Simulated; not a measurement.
```xyz
6

Ga   -0.8446   -0.5816   -0.0694
H     1.9470   -0.2340    0.9066
N    -0.6400    0.9931   -0.7229
H     1.6217    0.3358    0.5018
H    -0.6806   -1.9397    0.6438
H    -1.4035    1.4265   -1.2599
```

All numbers below come from RKS PBE-D4/def2-SVPD.

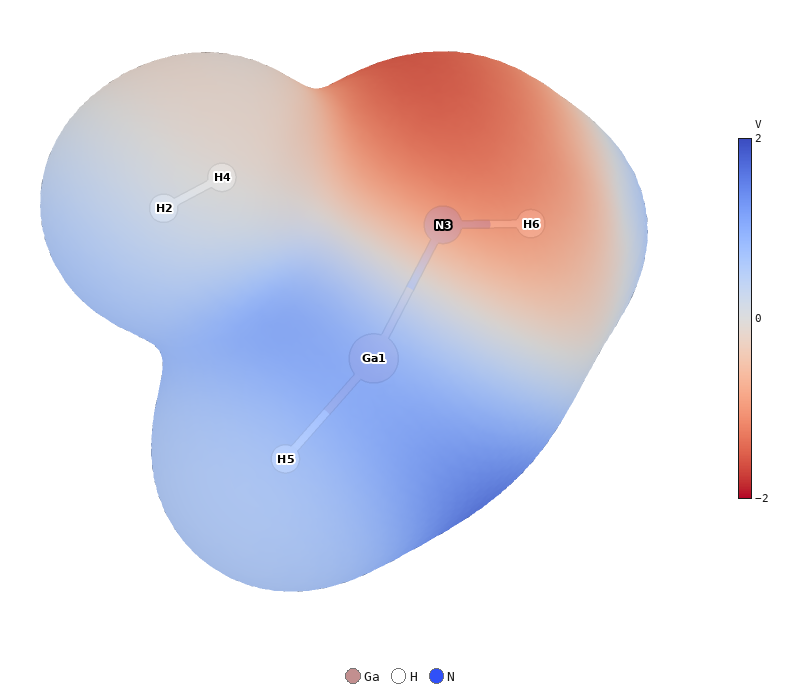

GaH2N···H2. The electrostatic potential painted on the density surface at 0.001 e/bohr³, seen at a tilt; red is negative and blue positive.

> Where is the surface potential most negative and most positive?

The most negative region (about −1.5 V, or −35 kcal/mol for a unit charge) lies over N3, the most positive (about +1.6 V, or +37 kcal/mol for a unit charge) over Ga1. N3 is a likely acceptor of a hydrogen bond.

Run time: the PBE-D4/def2-SVPD relaxation behind this (6 atoms in its input) took 15 s of wall time on 2 threads of Arm Neoverse N1, with a peak memory of 0.15 GiB. The host was shared, and the program was a development build.
